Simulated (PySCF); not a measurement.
**Run report: CH$_{3}$AlNO$_{2}$ (charge +3), geometry relaxation**

CH$_{3}$AlNO$_{2}$, charge +3, computed with PBE0-D3(BJ)/def2-SVPD geometry optimisation, gas phase (PySCF 2.14.0).

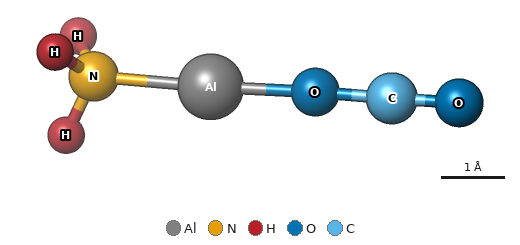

The input geometry (ball-and-stick view, seen at a tilt). Sticks mark near contacts. Bond lengths as drawn: Al–N 1.93 Å, Al–O 1.72 Å, C–O 1.11 to 1.26 Å and H–N 1.07 to 1.09 Å.

Summary:

| quantity | value |
| --- | --- |
| outcome | converged |
| total energy | −485.539655 hartree |
| point group | C3v |
| hardware | 1 CPU thread, shared host |
| wall time | 39 s |
| peak memory | 0.56 GiB |

Input:
```
{"job": {"xc": "PBE0", "basis": "def2-SVPD", "d3": "d3bj", "grid": 2, "kind": "geom", "shake": 0.01}, "charge": 3, "multiplicity": 1, "parts": [{"atoms": "0-0", "charge": 3, "multiplicity": 1}, {"atoms": "1-4", "charge": 0, "multiplicity": 1}, {"atoms": "5-7", "charge": 0, "multiplicity": 1}]}
Al     0.096788    -1.023786    -0.040940
N     -1.609367    -1.764846    -0.539238
H     -1.948604    -1.541835    -1.549899
H     -1.613242    -2.834708    -0.496558
H     -2.442549    -1.457549     0.059066
O      1.596524    -0.301745     0.397761
C      2.708550     0.189620     0.722089
O      3.681706     0.635784     1.000378
```

The first line tells a small driver script what to run in PySCF; the rest is the geometry in Å.

Launched with:
```bash
OMP_NUM_THREADS=1 python <driver script> task.json out
```

The program's output:
```
step   0  E = -485.53630673  max force = 0.053344
step   1  E = -485.53871774  max force = 0.010228
step   2  E = -485.53950906  max force = 0.001668
step   3  E = -485.53960251  max force = 0.000750
step   4  E = -485.53961862  max force = 0.000760
step   5  E = -485.53965208  max force = 0.000403
step   6  E = -485.53965548  max force = 0.000382
optimisation converged
```

Trajectory as extended XYZ (Å, eV, eV/Å), 7 frames, from step=0 to step=6:
```
8
Properties=species:S:1:pos:R:3:forces:R:3 step=0 energy=-13212.11587
Al    0.0968   -1.0238   -0.0409   -0.2030   0.0900  -0.0660
N    -1.6094   -1.7649   -0.5392   -0.6140  -0.2333  -0.6823
H    -1.9486   -1.5418   -1.5499    0.5710  -0.2068   1.1180
H    -1.6132   -2.8347   -0.4966   -0.0905   0.7629  -0.0063
H    -2.4426   -1.4575    0.0591    0.6814  -0.2125  -0.2630
O     1.5965   -0.3018    0.3978    1.1948   0.4285   0.3605
C     2.7085    0.1896    0.7221   -2.7430  -1.1426  -0.8221
O     3.6817    0.6358    1.0004    1.2034   0.5139   0.3613
8
Properties=species:S:1:pos:R:3:forces:R:3 step=1 energy=-13212.18148
Al    0.1031   -1.0972   -0.0250   -0.0072  -0.2082   0.0393
N    -1.6035   -1.7173   -0.5550    0.0999   0.1705   0.2880
H    -1.8275   -1.3958   -1.5167   -0.2836   0.0605  -0.3580
H    -1.7881   -2.7498   -0.5691    0.2364  -0.0957   0.0476
H    -2.3638   -1.3337    0.0545   -0.1519   0.0266  -0.0484
O     1.6071   -0.4285    0.4230   -0.2840  -0.1051  -0.0872
C     2.6822    0.0802    0.7309    0.5259   0.2205   0.1519
O     3.6602    0.5429    1.0098   -0.1356  -0.0691  -0.0332
8
Properties=species:S:1:pos:R:3:forces:R:3 step=2 energy=-13212.20301
Al    0.0984   -1.0808   -0.0282   -0.0044  -0.0347   0.0062
N    -1.6107   -1.7032   -0.5587   -0.0115   0.0639  -0.0252
H    -1.8694   -1.4107   -1.5340   -0.0478  -0.0283   0.0395
H    -1.7372   -2.7459   -0.5532    0.0858   0.0086   0.0128
H    -2.3899   -1.3443    0.0466   -0.0218   0.0007  -0.0360
O     1.6089   -0.4196    0.4230    0.0038   0.0204  -0.0040
C     2.6939    0.0780    0.7367    0.0337  -0.0126   0.0145
O     3.6757    0.5273    1.0202   -0.0378  -0.0179  -0.0078
8
Properties=species:S:1:pos:R:3:forces:R:3 step=3 energy=-13212.20555
Al    0.0929   -1.0647   -0.0327   -0.0060   0.0386  -0.0072
N    -1.6126   -1.6953   -0.5614    0.0053  -0.0268  -0.0021
H    -1.8860   -1.4210   -1.5374    0.0049   0.0021   0.0063
H    -1.7062   -2.7409   -0.5461   -0.0031   0.0029   0.0010
H    -2.4007   -1.3510    0.0406    0.0027  -0.0009  -0.0015
O     1.6059   -0.4110    0.4213    0.0092   0.0120  -0.0005
C     2.6954    0.0737    0.7399   -0.0227  -0.0334  -0.0007
O     3.6808    0.5110    1.0281    0.0096   0.0056   0.0046
8
Properties=species:S:1:pos:R:3:forces:R:3 step=4 energy=-13212.20599
Al    0.0897   -1.0542   -0.0358   -0.0097   0.0391  -0.0090
N    -1.6125   -1.6944   -0.5631    0.0066  -0.0284   0.0018
H    -1.8888   -1.4242   -1.5393    0.0088   0.0029   0.0012
H    -1.6982   -2.7404   -0.5449   -0.0108   0.0000  -0.0024
H    -2.4028   -1.3542    0.0384    0.0035   0.0001   0.0027
O     1.6037   -0.4049    0.4205    0.0022   0.0026  -0.0010
C     2.6955    0.0715    0.7425   -0.0068  -0.0202   0.0034
O     3.6831    0.5017    1.0340    0.0062   0.0040   0.0034
8
Properties=species:S:1:pos:R:3:forces:R:3 step=5 energy=-13212.20690
Al    0.0772   -1.0145   -0.0474   -0.0109   0.0207  -0.0076
N    -1.6114   -1.6923   -0.5701    0.0020  -0.0118   0.0077
H    -1.8941   -1.4342   -1.5475    0.0077   0.0019  -0.0081
H    -1.6746   -2.7397   -0.5444   -0.0112  -0.0033  -0.0061
H    -2.4087   -1.3650    0.0293    0.0035   0.0012   0.0042
O     1.5953   -0.3829    0.4188   -0.0032  -0.0206   0.0030
C     2.6955    0.0628    0.7548    0.0186   0.0145   0.0075
O     3.6906    0.4667    1.0589   -0.0065  -0.0026  -0.0005
8
Properties=species:S:1:pos:R:3:forces:R:3 step=6 energy=-13212.20699
Al    0.0751   -1.0080   -0.0492   -0.0047   0.0116  -0.0039
N    -1.6109   -1.6920   -0.5727    0.0007  -0.0028   0.0025
H    -1.8926   -1.4344   -1.5506    0.0027   0.0008  -0.0042
H    -1.6727   -2.7396   -0.5473   -0.0033  -0.0014  -0.0032
H    -2.4092   -1.3660    0.0260    0.0009   0.0007   0.0005
O     1.5940   -0.3809    0.4206    0.0012  -0.0196   0.0053
C     2.6952    0.0607    0.7595    0.0064   0.0133   0.0023
O     3.6909    0.4611    1.0660   -0.0040  -0.0024   0.0008
```

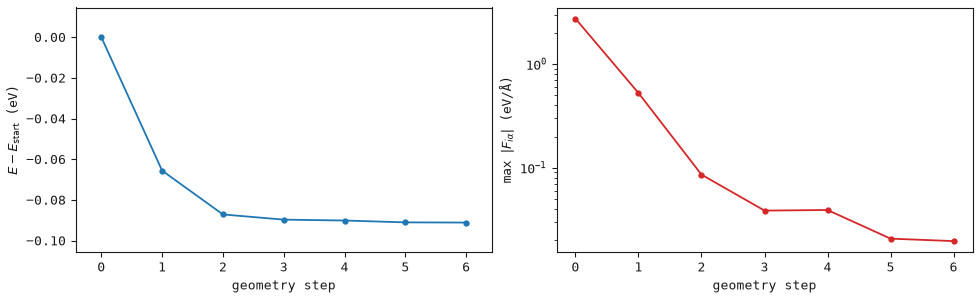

Progress of the relaxation, step by step (steps are counted from 0).

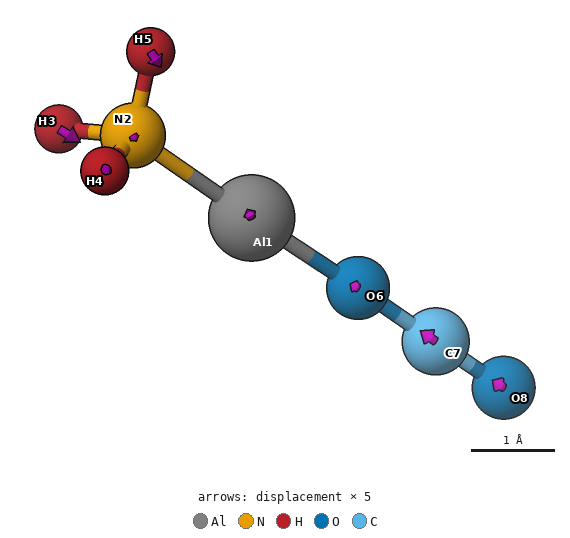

The starting structure with the displacements as pink arrows, magnified 5 times (ball-and-stick view, seen at a tilt). The two geometries are laid on each other by the best rigid fit. The energy falls by 0.091 eV in 6 geometry steps. Largest force component: 2.7 eV/Å at the start, 0.02 eV/Å at the end. H3 moves most after the best rigid fit: 0.064 Å. Largest moves by element: H 0.064 Å, C 0.051 Å, O 0.041 Å, Al 0.029 Å, N 0.019 Å. Among the contacts that change: N2–H3 1.089 → 1.050 Å, Al1–N2 1.926 → 1.893 Å, O6–C7 1.258 → 1.234 Å, N2–H4 1.071 → 1.050 Å. (Atoms are counted from 1 in the order of the input.)

Hardware used: one thread of Arm Neoverse V2. The machine was shared with other jobs.
